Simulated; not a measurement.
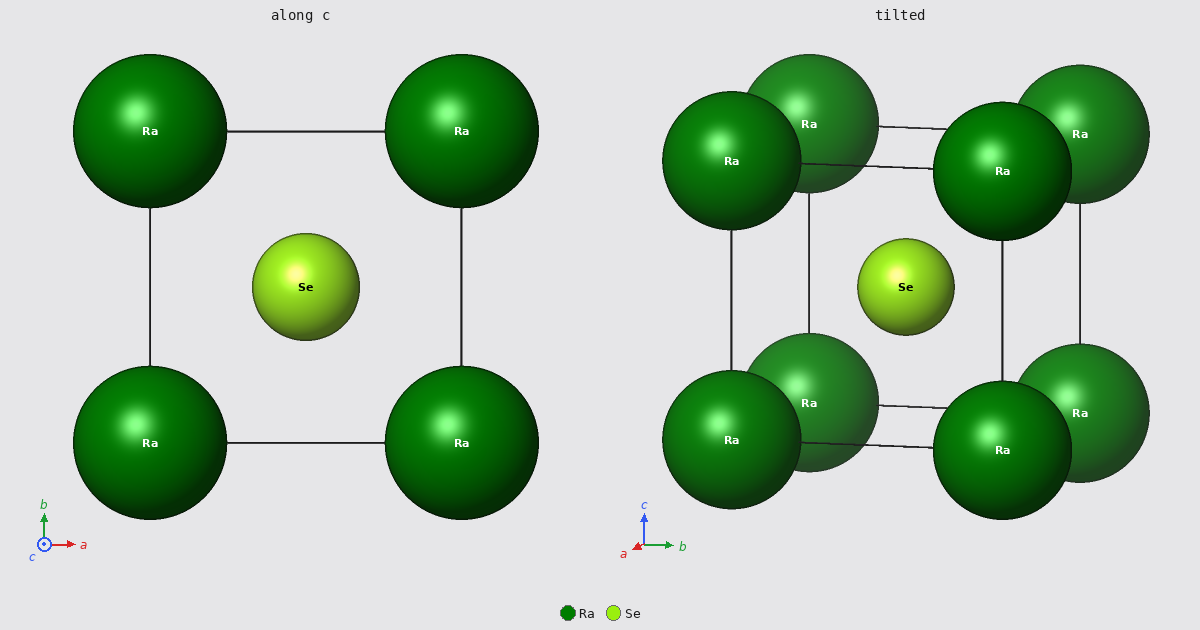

The image is a spheres-only drawing of a crystal, viewed along the c axis and slightly off an axis. Atoms at the boundary of the conventional unit cell (the box) are drawn once for each face, edge or corner they touch.

RaSe, space group Pm-3m (No. 221), a = 4.09 Å, b = 4.09 Å, c = 4.09 Å, α = 90.00°, β = 90.00°, γ = 90.00°.

Method used: DFT HSE06, scalar-relativistic, plane waves, PAW. It ran with an energy cutoff of 600 eV, a 4×4×4 grid in reciprocal space, Gaussian smearing of 0.05 eV, no spin polarisation.

**What does the calculation say: metal or gapped?**

A semiconductor at this level, with a gap of 2.51 eV on the k-mesh (the true edges may lie between mesh points, so the gap can be somewhat smaller).

**What is the computed pressure?**

The computed pressure is -0.6 GPa (stretched: it would shrink).

The model was built from a structure type filled with these elements by a generator (whether the compound takes this form wasn't checked). Earlier steps of the study may have refined or changed the cell and positions. The program was used for an electronic-structure calculation on it.

Run time: a run of the HSE06 single point behind this (2 atoms in its input) needed 57 s of wall time on 4 threads of Intel Xeon Platinum 8488C (Sapphire Rapids), with a peak memory of 5.4 GiB. The command was `dft run input.yaml --threads 4 --pin off --max-ram 6144MiB --backend cpu --events-out ev --progress --plain --runs-dir out`. The host was shared, and the program was a development build.
